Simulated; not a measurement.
# Single-point calculation, with input and output: MgO2

- system: MgO2 (I4/mcm, 6 atoms in the cell)
- method: DFT PBEsol, scalar-relativistic, plane waves, PAW, no spin polarisation

The structure was built on a prototype by a generator; it need not be a known phase. Figures and captions count atoms from 1; the log counts them from 0 in places.

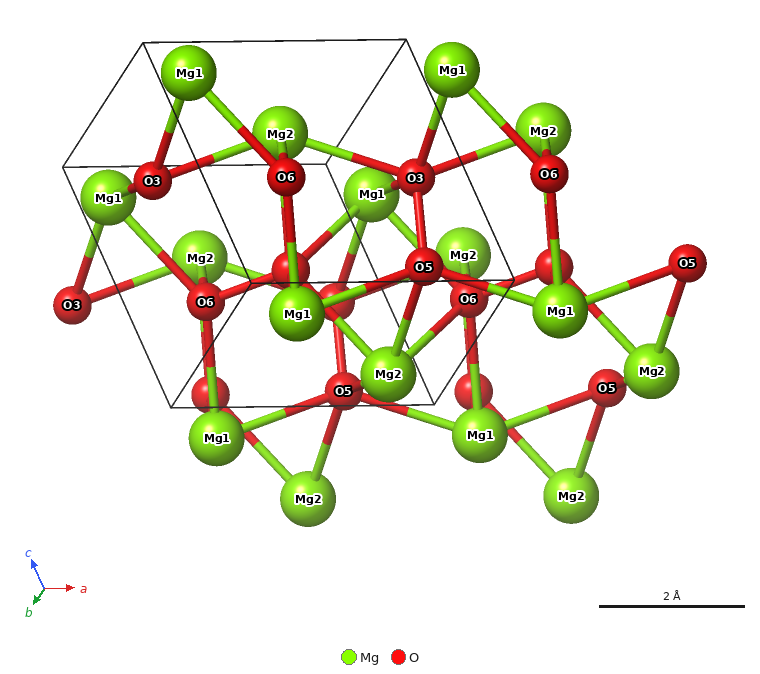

The structure as given in the input (ball-and-stick view of the cell of the calculation, repeated 2 × 2 × 1, seen at an oblique angle; atoms are numbered from 1 in the order of the input). Near neighbours in the crystal (not all of them lie inside the picture): Mg has 8 O at 1.97 Å; O has 4 Mg at 1.97 Å and 1 O at 1.39 Å.

## The input
```yaml
crystal:
  lattice:
    - [-1.9934856229, 1.9934856229, 2.3569020486]
    - [1.9934856229, -1.9934856229, 2.3569020486]
    - [1.9934856229, 1.9934856229, -2.3569020486]
  atoms:
    - { symbol: Mg, position: [0.25, 0.25, 0.0] }
    - { symbol: Mg, position: [0.75, 0.75, 0.0] }
    - { symbol: O, position: [0.123628132, 0.623628132, 0.747256264] }
    - { symbol: O, position: [0.623628132, 0.876371868, 0.5] }
    - { symbol: O, position: [0.876371868, 0.376371868, 0.252743736] }
    - { symbol: O, position: [0.376371868, 0.123628132, 0.5] }
basis:
  ecutwfc: 420
kpoints:
  mp_grid: { grid: [8, 8, 8] }
  band_path:
    path:
      - [[0.0, 0.0, 0.0], [0.0, 0.0, 0.5], [0.25, 0.25, 0.25], [0.0, 0.5, 0.0], [0.0, 0.0, 0.0], [0.5, 0.5, -0.5], [0.42884762, 0.57115238, -0.42884762]]
      - [[-0.42884762, 0.42884762, 0.42884762], [0.0, 0.0, 0.0]]
      - [[0.0, 0.0, 0.5], [-0.35769523, 0.35769523, 0.5]]
      - [[0.5, 0.5, -0.35769523], [0.5, 0.5, -0.5]]
    npoints: 12
hamiltonian:
  xc: pbesol
scf:
  occupations: { method: gaussian, width: 0.02 }
  n_extra_bands: 6
output:
  forces: true
  stress: true
  eigenvalues: true
```

Run on 2 threads of Arm Neoverse V2, 24 GiB of memory available, shared host.

Run as:
```bash
dft run input.yaml --threads 2 --pin off --max-ram 5120MiB --backend cpu --events-out ev --progress --plain --runs-dir out
```

## Log
```
scf.n_extra_bands = 6 over 22 filled bands (N_el = 44.0): the run solves 28 bands
Engine: dft, aarch64-unknown-linux-gnu
Pseudopotentials: kind: paw
Pseudopotential: Mg, paw, valence charge 10, recommended cutoff 420 eV (normal), Mg.paw
Pseudopotential: O, paw, valence charge 6, recommended cutoff 420 eV (normal), O.paw
Functional definition: PBEsol
  exchange = pbesol_x
  correlation = pbesol_c
Crystal: 6 atoms, lattice volume = 37.465 Å³
Basis set: ecut = 420 eV, 739 PW (Γ), exchange–correlation on 50×50×50 points (8 copies of the dense FFT grid, shifted against one another)
Bands: 28, of which v1, the nominal top of the filled ones, is band 22 counted from 1 (21 counted from 0)
Symmetry: 16 space group operations
Space group: I4/mcm (ITA 140), of the structure as read, at distance tolerance 3.3e-5 Å
k-points: 59 of 512
Non-local potential: Mg, projectors of the file, l = 0: 3, l = 1: 2, l = 2: 1
Non-local potential: O, projectors of the file, l = 0: 2, l = 1: 2, l = 2: 1
PAW form: soft (Blöchl's): semilocal exchange-correlation on the pseudo side does not see the compensation charge
PAW frozen core: Mg, regenerated for the run's functional, and the local potential with it (the file was generated under x = pbe(κ = 0.804, μ = 0.2195149727645171), c = pbe(β = 0.06672455060314922))
PAW frozen core: O, regenerated for the run's functional, and the local potential with it (the file was generated under x = pbe(κ = 0.804, μ = 0.2195149727645171), c = pbe(β = 0.06672455060314922))
PAW one-centre angular grid: Mg, 110 points (default); XC on 64 Gauss nodes
PAW one-centre angular grid: O, 110 points (default); XC on 64 Gauss nodes
Initial density: superposition of atomic densities (neutral atoms: chi_scale 0, normalization atom), corrected by the library's trained network
Initial wavefunctions: pseudopotential atomic-orbital guess
Functional: x = pbesol(κ = 0.804, μ = 0.12345679012345678), c = pbesol(β = 0.046)
SCF iter   1: F=—  HF=-6063.459005 eV  |F-HF|=—  |Δ(HF+E_count)|=         —  Δρ=2.52e-2  dr2=1.51e-1  ethr=1.77e-3  ⟨swp⟩=6.1  Hψ=7610  notcnv=0
preconditioner: auto → none  [insulator: Δε(μ)=3.813 eV  Ē_g=19.262 eV  σ=0.020 eV  W_gap=1.00  n_scr=14 (ndim 8)  ℏωp=32.1 eV  f_vac=0.000  D(μ)=0.00/eV (n_scr^D=0)  ε∞_Penn≈3.8]
SCF iter   2: F=—  HF=-6063.408511 eV  |F-HF|=—  |Δ(HF+E_count)|=   5.05e-2  Δρ=4.96e-3  dr2=5.01e-3  ethr=3.43e-4  ⟨swp⟩=2.0  Hψ=2767  notcnv=0  defer=95
SCF iter   3: F=—  HF=-6063.407570 eV  |F-HF|=—  |Δ(HF+E_count)|=   9.41e-4  Δρ=1.43e-3  dr2=2.97e-4  ethr=1.14e-5  ⟨swp⟩=2.3  Hψ=2639  notcnv=0  defer=95
SCF iter   4: F=—  HF=-6063.407621 eV  |F-HF|=—  |Δ(HF+E_count)|=   5.10e-5  Δρ=1.50e-4  dr2=2.75e-6  ethr=6.74e-7  ⟨swp⟩=2.5  Hψ=2835  notcnv=0  defer=95
SCF iter   5: F=—  HF=-6063.407632 eV  |F-HF|=—  |Δ(HF+E_count)|=   1.10e-5  Δρ=2.63e-5  dr2=6.37e-8  ethr=6.25e-9  ⟨swp⟩=2.4  Hψ=2739  notcnv=0  defer=95
SCF iter   6: F=-6063.407632 eV  HF=-6063.407632 eV  |F-HF|=8.96e-10  |Δ(HF+E_count)|=   6.44e-8  Δρ=2.34e-6  dr2=1.11e-9  ethr=1.45e-10  ⟨swp⟩=6.7  Hψ=6995  notcnv=0
SCF 1 converged in 6 iterations: F = -6063.407632 eV  dr2 = 1.11e-9
  greatest PAW one-centre occupation: 1.001 electrons in one spin orbital (limit 2), on the Mg atom at site 1 (counted from 0), in its partial waves of l = 1
```

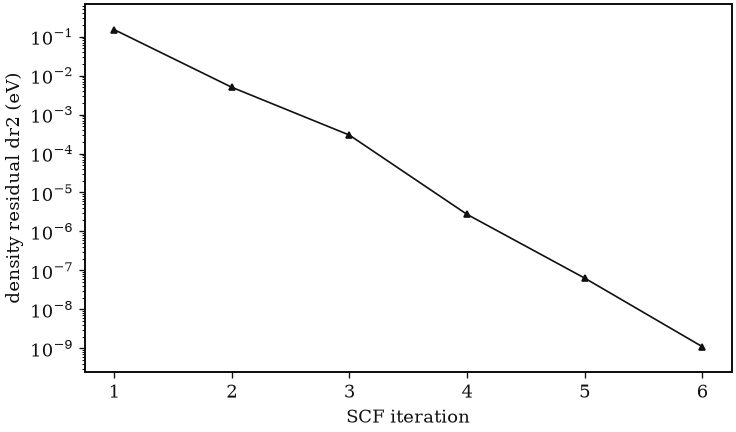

Convergence of the self-consistent field: density residual dr2 against the SCF iteration. The residual falls at every step.

```
NSCF: frozen V_eff on 112 k-points
SCF converged after 6 iterations
Free energy (F): -6063.407632 eV
Harris-Foulkes:  -6063.407632 eV  (|F-HF|=8.96e-10)
Internal energy: -6063.407632 eV  (E = F + TS)
E sigma→0 (E₀):  -6063.407632 eV
Fermi energy:    16.865683 eV
--- Per-component energies (eV) ---
  E_band       = -406.016178
  E_kinetic    = 889.234274
  E_local      = -3188.426155  (includes V_loc(G=0)·N_el)
  E_nonlocal   = 388.670032
  E_hartree    = 1079.325042
  E_xc         = -360.920872
  E_vxc        = -464.769472  (∫ρ·V_xc dr)
  E_paw        = -1169.800656  (= ΣΔE_a)
  E_vpaw       = -189.384239  (= ΣTr[D̂ρ^β])
  E_aug_tail   = 0.009648  (compensation charges beyond the density's cutoff)
  E_ewald      = -3701.757821
  E_core_change = 0.258876  (= ΣΔE_core)
  E_smearing   = -0.000000  (= −TS)
  E_closure    = -0.000000  (closes the sum)
  Σ components = -6063.407632   (vs F -6063.407632, Δ=0.00e0)
--- Forces (eV/Å), atoms counted from 1 ---
  atom   1  Mg    -0.00000000    -0.00000000     0.00000000
  atom   2  Mg     0.00000000     0.00000000     0.00000000
  atom   3  O      0.00001354     0.00001354     0.00000000
  atom   4  O     -0.00001354     0.00001354    -0.00000000
  atom   5  O     -0.00001354    -0.00001354     0.00000000
  atom   6  O      0.00001354    -0.00001354    -0.00000000
  max |Σ_I F_I| component: 8.67e-19 eV/Å
--- Stress (GPa, compression-positive) ---
       95.999524      -0.000000       0.000000
       -0.000000      95.999524      -0.000000
       -0.000000       0.000000      96.011998
  P = ⅓ Tr σ = 96.0037 GPa (960.037 kbar)
--- Band table (eV; the first three rows and the last of 59) ---
  k-point 0: bands = ["-58.8584", "-58.7900", "-26.0733", "-25.7803", "-25.7803", "-25.7649", "-25.7649", "-25.6921", "-11.0094", "-7.7468", "-1.6368", "-1.6368", "5.7087", "5.9272", "7.0242", "7.5026", "7.5026", "9.3522", "10.0518", "10.9723", "10.9723", "14.3995", "20.2799", "20.2799", "23.0731", "26.2827", "28.0260", "28.7421"]
  k-point 1: bands = ["-58.8573", "-58.7910", "-26.0771", "-25.7831", "-25.7823", "-25.7686", "-25.7633", "-25.6909", "-10.8536", "-7.9127", "-1.6681", "-1.6146", "4.7560", "5.9039", "6.7442", "7.4341", "8.9024", "9.8153", "10.0800", "10.8624", "11.4161", "14.0634", "19.5925", "20.2484", "23.3731", "26.2593", "27.5764", "28.6081"]
  k-point 2: bands = ["-58.8546", "-58.7933", "-26.0864", "-25.8266", "-25.7869", "-25.7593", "-25.7401", "-25.6879", "-10.4369", "-8.2664", "-1.9763", "-1.7423", "4.4521", "6.0810", "6.2134", "7.4503", "10.0564", "10.1991", "10.6047", "10.8381", "12.2882", "13.2521", "18.7975", "20.1604", "24.0378", "25.9213", "27.2509", "28.5158"]
  k-point 58: bands = ["-58.8435", "-58.8031", "-26.1343", "-25.8611", "-25.8611", "-25.7080", "-25.7080", "-25.6760", "-9.4591", "-8.7786", "-2.3130", "-2.3130", "3.8835", "6.7493", "7.0025", "7.7570", "7.8550", "7.8550", "10.6655", "13.2473", "13.2473", "14.9341", "20.0403", "20.0403", "26.8367", "27.6680", "27.8164", "28.0253"]
```

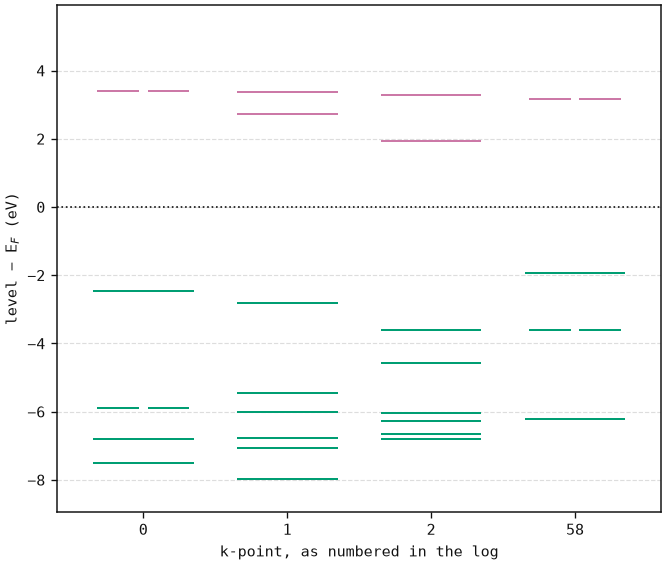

Kohn–Sham levels near the Fermi level (dotted) at the few k-points that the log prints; levels within 0.02 eV of each other stand side by side. Among these points the highest filled and lowest empty levels are 3.86 eV apart, which is the gap on the mesh.

## Key numbers

```json
{"quantity": "outcome", "value": "converged"}
{"quantity": "space group (tolerance 0.01 Å)", "value": "I4/mcm (140)"}
{"quantity": "electrons treated", "value": "44"}
{"quantity": "free energy", "value": "−6063.4076 eV"}
{"quantity": "Fermi energy", "value": "16.866 eV"}
{"quantity": "gap on the k-point mesh", "value": "3.86 eV"}
{"quantity": "gap on the band path", "value": "3.86 eV"}
{"quantity": "pressure", "value": "96.00 GPa"}
{"quantity": "largest force (length of the vector)", "value": "under 0.001 eV/Å"}
{"quantity": "wall time", "value": "2.8 s (CPU time 5.3 s)"}
{"quantity": "peak memory", "value": "0.32 GiB"}
```

## Remarks

The cell is under a pressure of 96 GPa at this level, so it is not at its equilibrium volume.
